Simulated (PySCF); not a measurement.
## Run report: C4H8F2, excited-state calculation

The run: excited-state calculation of C4H8F2. Method and program: TDA PBE0/pcseg-1, vertical, gas phase, core orbitals frozen in the response (PySCF 2.14.0).

The geometry comes from this level: GFN2-xTB. It belongs to a series of runs on one base structure; here: PBE0/pcseg-1; 12 states, TDA.

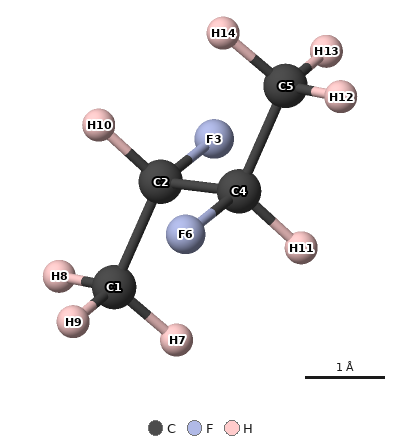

Fig. 1: The structure (ball-and-stick view, seen at a tilt; atoms are numbered from 1 in the order of the input). Bond lengths as drawn: C–C 1.52 to 1.54 Å, C–F 1.38 Å and C–H 1.09 to 1.10 Å.

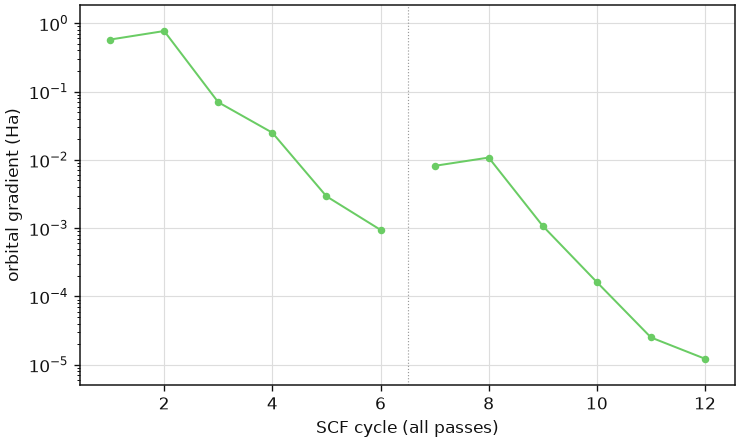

Fig. 2: Convergence of the self-consistent field: orbital gradient against the SCF cycle. The dotted line marks the change from a coarse to the final integration grid. The first 6 cycles use a coarse grid, the final grid takes over at cycle 7, and the field converges after 12 cycles in all.

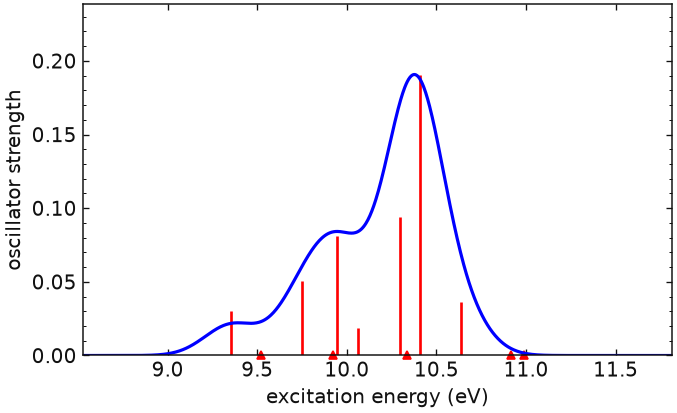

Fig. 3: Computed excitations as sticks (degenerate states added up, dark ones marked on the axis), with a Gaussian envelope of 0.35 eV full width at half maximum, scaled to the tallest. Of the 12 states the lowest lies at 9.36 eV (f = 0.030); the strongest line is at 10.41 eV, or 119 nm (f = 0.191).

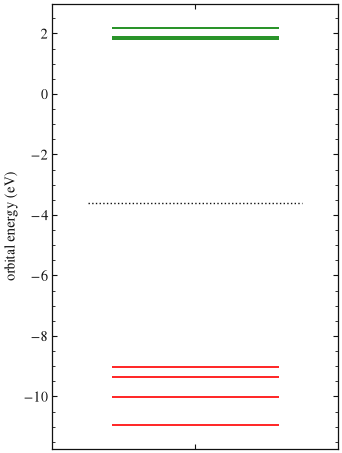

Fig. 4: Orbital energies near the frontier; the dotted line parts filled from empty levels, and levels within 0.02 eV of each other stand side by side. Highest filled −9.03 eV, lowest empty 1.80 eV, 10.83 eV apart.

The input that produced these results follows, with the program's output.

Input:
```
{"job": {"kind": "uv", "xc": "PBE0", "basis": "pcseg-1", "nstates": 12, "ntriplets": 5, "tda": true}, "charge": 0, "multiplicity": 1}
C     -1.933373     0.240040     0.258011
C     -0.468749     0.586673     0.464612
F     -0.126500     1.634586    -0.369664
C      0.469032    -0.586739     0.142936
C      1.933375    -0.240858     0.351596
F      0.124030    -1.635041     0.975464
H     -2.105357    -0.035181    -0.780036
H     -2.554986     1.097892     0.500250
H     -2.202858    -0.593200     0.900225
H     -0.284319     0.937748     1.488259
H      0.286094    -0.936673    -0.881274
H      2.556391    -1.096573     0.105402
H      2.201747     0.594355    -0.288181
H      2.104795     0.032500     1.390258
```

The first line tells a small driver script what to run in PySCF; the rest is the geometry in Å.

Launch command:
```bash
OMP_NUM_THREADS=1 python <driver script> task.json out
```

Log:
```
coarse grid: 11480 points
cycle   1  E = -356.3609231827  dE =  4.844e-01  |g| = 5.776e-01  |ddm| = 3.339e+00
cycle   2  E = -356.3217986927  dE =  3.912e-02  |g| = 7.706e-01  |ddm| = 9.470e-01
cycle   3  E = -356.4224771323  dE = -1.007e-01  |g| = 6.983e-02  |ddm| = 5.596e-01
cycle   4  E = -356.4233704472  dE = -8.933e-04  |g| = 2.499e-02  |ddm| = 6.683e-02
cycle   5  E = -356.4235180774  dE = -1.476e-04  |g| = 2.930e-03  |ddm| = 2.202e-02
cycle   6  E = -356.4235197732  dE = -1.696e-06  |g| = 9.448e-04  |ddm| = 2.912e-03
final grid: 111016 points
cycle   7  E = -356.4732870913  dE = -3.429e-05  |g| = 8.177e-03  |ddm| = 2.270e-02
cycle   8  E = -356.4732784267  dE =  8.665e-06  |g| = 1.081e-02  |ddm| = 1.443e-02
cycle   9  E = -356.4733024439  dE = -2.402e-05  |g| = 1.077e-03  |ddm| = 7.932e-03
cycle  10  E = -356.4733026570  dE = -2.131e-07  |g| = 1.622e-04  |ddm| = 9.203e-04
cycle  11  E = -356.4733026618  dE = -4.817e-09  |g| = 2.511e-05  |ddm| = 1.170e-04
cycle  12  E = -356.4733026619  dE = -1.160e-10  |g| = 1.224e-05  |ddm| = 3.147e-05
converged SCF energy = -356.4733026619

Static polarisability (au): isotropic 45.527, principal 41.577 42.880 52.124

Singlet excitations
state   eV       nm        f      main configurations
  1   9.3555    132.5   0.03039   H->L+1 0.78, H->L+3 0.20
  2   9.5218    130.2   0.00000   H->L 0.98
  3   9.7475    127.2   0.05058   H-1->L+1 0.68, H-1->L+3 0.23
  4   9.9216    125.0   0.00001   H-1->L 0.95
  5   9.9431    124.7   0.08125   H->L+2 0.53, H->L+3 0.29, H->L+1 0.09
  6  10.0622    123.2   0.01876   H->L+3 0.42, H->L+2 0.42, H->L+1 0.11
  7  10.2970    120.4   0.09411   H-1->L+2 0.66, H-2->L 0.17, H-1->L+3 0.09
  8  10.3344    120.0   0.00000   H-2->L+1 0.71, H-2->L+3 0.22
  9  10.4072    119.1   0.19074   H-1->L+3 0.58, H-1->L+1 0.24, H-1->L+2 0.10
 10  10.6398    116.5   0.03600   H-2->L 0.74, H-1->L+2 0.22
 11  10.9189    113.6   0.00000   H-2->L+3 0.62, H-2->L+1 0.24
 12  10.9863    112.9   0.00000   H->L+4 0.80, H-2->L+2 0.09

Triplet excitations (Tamm-Dancoff, eV): 8.7439 9.1572 9.2382 9.4599 9.4894
```

Key numbers:

| quantity | value |
| --- | --- |
| outcome | converged |
| total energy | −356.473303 hartree |
| HOMO | −9.03 eV |
| LUMO | 1.80 eV |
| dipole moment | 0.00 D |
| mean polarisability | 45.53 a.u. |
| lowest singlet excitation | 9.36 eV |
| hardware | 1 CPU thread, shared host |
| wall time | 12 s |
| peak memory | 0.56 GiB |

Settings noted for this run: PBE0/pcseg-1; 12 states, TDA.

Hardware used: one thread of Intel Xeon Platinum 8488C. The machine was shared with other jobs.
